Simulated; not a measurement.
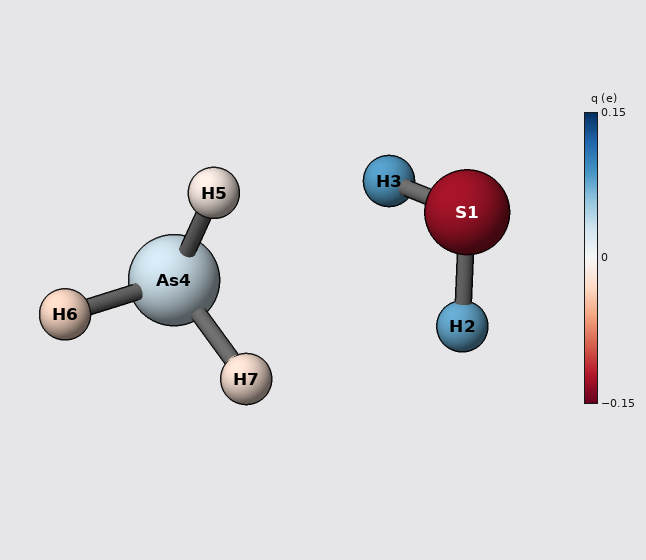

Atoms are coloured by their Mulliken charges. Computed geometry: PBE-D4/def2-SVP optimisation. No frequency run is at hand to confirm it as a minimum. Properties computed with RKS PBE-D4/def2-SVP.

List the Mulliken charges.

| atom | value (e) |
| --- | --- |
| S1 | −0.13 |
| H2 | 0.08 |
| H3 | 0.08 |
| As4 | 0.03 |
| H5 | −0.01 |
| H6 | −0.03 |
| H7 | −0.02 |

Mulliken values depend strongly on the basis set and can even reverse the polarity of a bond.

Run time: the run behind this (7 atoms in its input) needed 13 s of wall time on 2 threads of Arm Neoverse V2. The host was shared with other jobs. The program was a development build.
